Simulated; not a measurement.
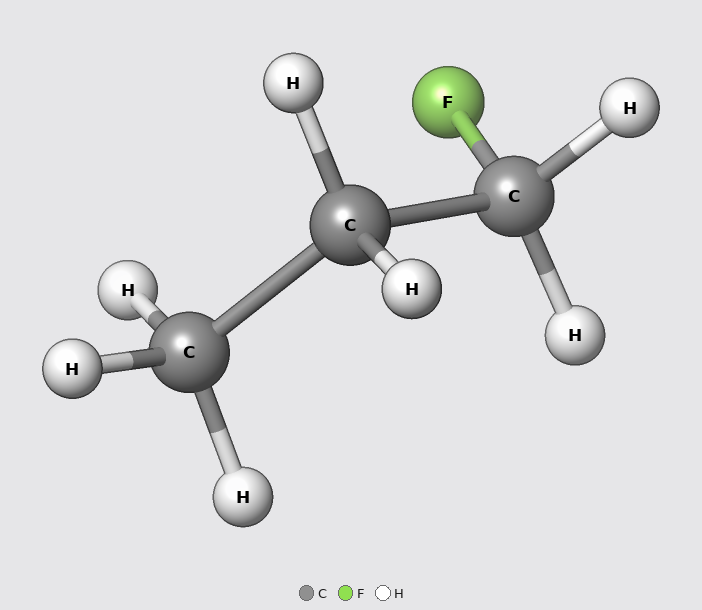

Rendered structure (ball-and-stick style).

Question: Count the atoms of each element.

Answer: C3H7F, 11 atoms: 3 carbon, 7 hydrogen and 1 fluorine.

Question: What is the point group of this geometry?

Answer: C1.

More results for the same structure follow; atom numbers are the same in all pictures, views and colours differ. The geometry was computed by an optimisation with PBE0-D4/def2-TZVP.

Shape

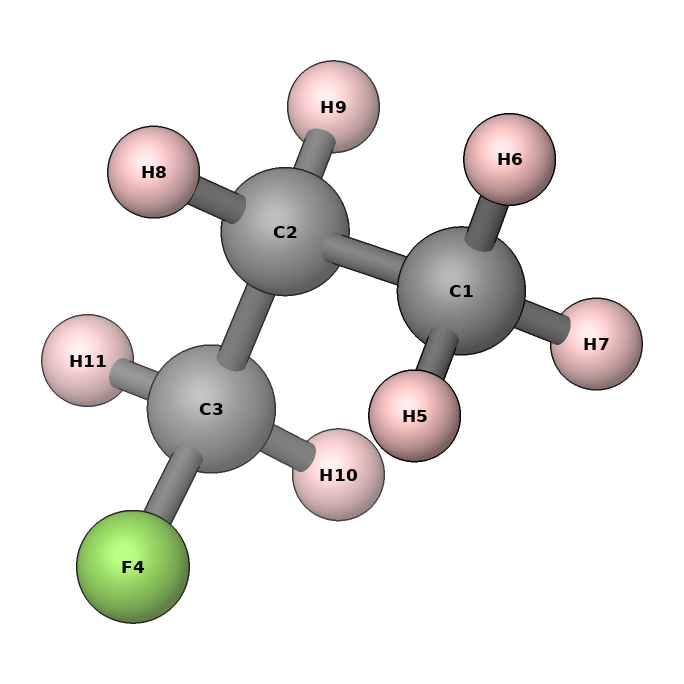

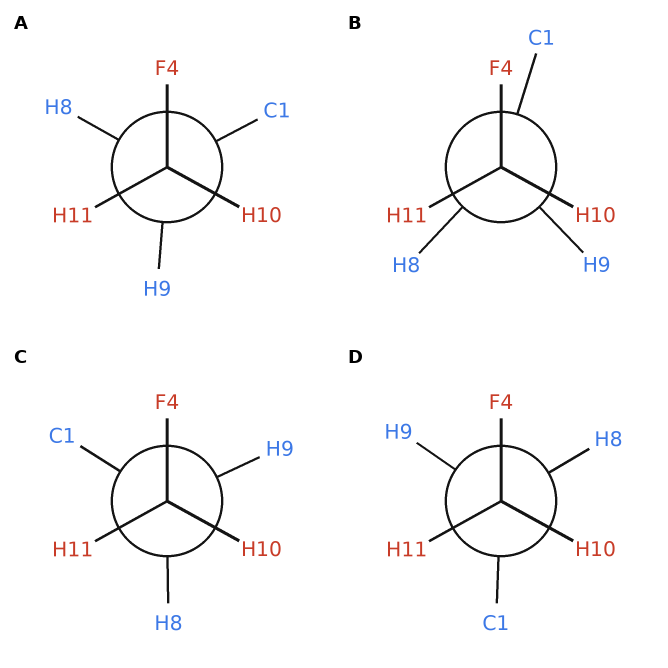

Atoms fade into the background with distance from the viewer. Bonds that would overlap in a projection are set slightly apart.

Question: Which Newman projection shows the view along C3–C2, with C3 in front?

Answer: A. The torsion angle F4–C3–C2–C1 is 62°, synclinal (gauche).

Dipole moment

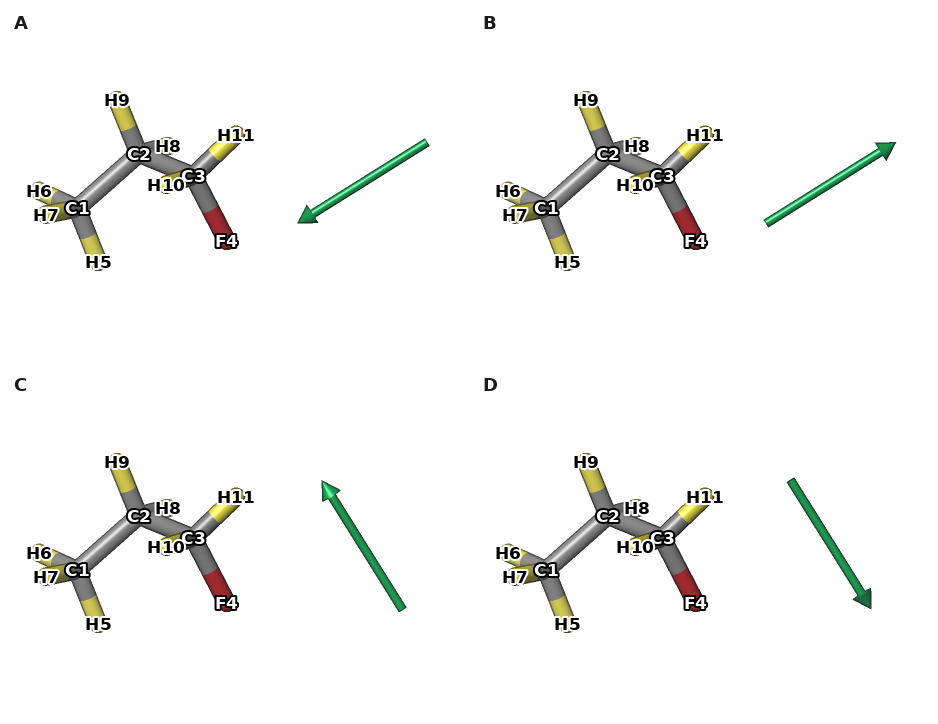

The same molecule four times, each with an arrow. Properties computed with RKS r2SCAN-D4/def2-TZVPP.

Question: Which arrow points along the dipole moment, from the negative to the positive end?

Answer: C. The dipole moment is 1.76 D; it points from the side of F4 to the side of H9 (the outermost atoms at the two ends).

Thermal motion

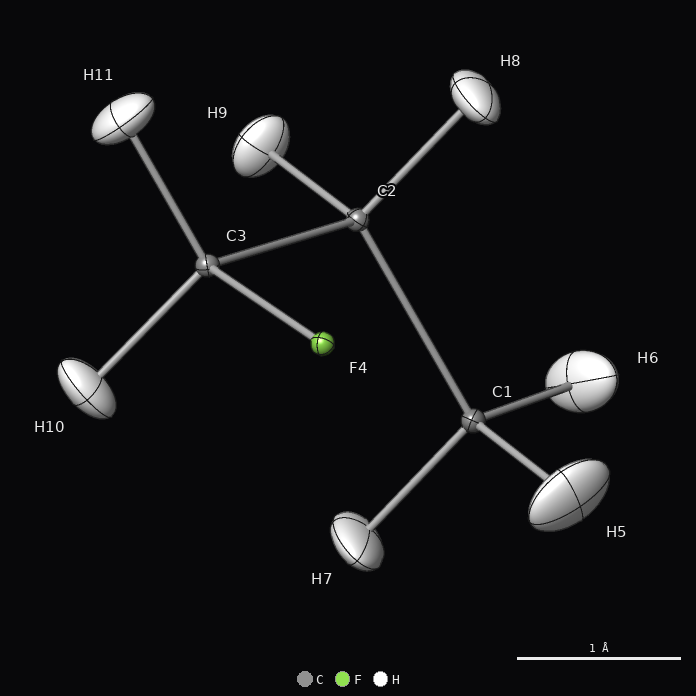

Displacement ellipsoids at the 50 % level, from the internal vibrations of the free molecule (harmonic, no overall translation or rotation; no half-axis is drawn under 0.075 Å). Vibrations computed with RKS PBE0-D4/def2-TZVP. Temperature: 100 K.

Question: Which atom has the largest mean-square displacement?

Answer: H7, with U_eq = 0.0222 Å².

Question: Does H7 move more along its bond or across it?

Answer: Across it: the root-mean-square amplitude is 0.076 Å along the bond and up to 0.212 Å across, since bending and torsion are softer than stretching.

Give the displacement parameters, one line for each set of equivalent atoms.

```csv
atom,U_eq (Å²),rms amplitudes (Å)
C1,0.0016,"0.024, 0.031, 0.057"
C2,0.0013,"0.031, 0.035, 0.043"
C3,0.0014,"0.031, 0.035, 0.045"
F4,0.0013,"0.019, 0.028, 0.051"
H5,0.0219,"0.080, 0.147, 0.194"
H6,0.0193,"0.085, 0.124, 0.188"
H7,0.0222,"0.075, 0.127, 0.212"
H8,0.0144,"0.078, 0.116, 0.154"
H9,0.0135,"0.081, 0.117, 0.142"
H10,0.0143,"0.080, 0.114, 0.154"
H11,0.0138,"0.081, 0.115, 0.147"
```

Charges

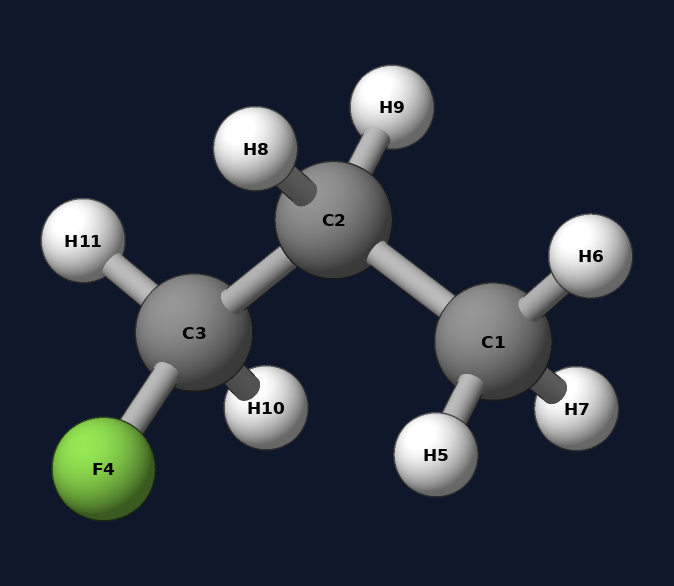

The questions are on Mulliken charges. Level of theory: RKS ωB97M-V/def2-TZVPP.

Question: Which atom carries the highest charge (most positive or least negative)?

Answer: H5 (0.11 e).

Question: And the lowest?

Answer: C1 (−0.30 e).

List the Mulliken charges.

```json
{"atom": "C1", "value (e)": "−0.30"}
{"atom": "C2", "value (e)": "−0.15"}
{"atom": "C3", "value (e)": "0.04"}
{"atom": "F4", "value (e)": "−0.24"}
{"atom": "H5", "value (e)": "0.11"}
{"atom": "H6", "value (e)": "0.10"}
{"atom": "H7", "value (e)": "0.09"}
{"atom": "H8", "value (e)": "0.09"}
{"atom": "H9", "value (e)": "0.08"}
{"atom": "H10", "value (e)": "0.08"}
{"atom": "H11", "value (e)": "0.10"}
```

Mulliken values depend strongly on the basis set and can even reverse the polarity of a bond.

Wall-clock times with 11 atoms in the input: r2SCAN-D4/def2-TZVPP single point, 2.6 s; wB97M-V/def2-TZVPP single point, 4.8 s; PBE0-D4/def2-TZVP relaxation, 10 s; PBE0-D4/def2-TZVP vibrational analysis, 71 s. They ran on 4 threads of Intel Xeon Platinum 8175M. Launch command: `dft run in.yaml --threads 4 --pin off --events-out ev --progress --plain --max-ram 10444MiB`. The times give a sense of scale, and aren't a controlled comparison. The hosts were shared, and the program was a development build.
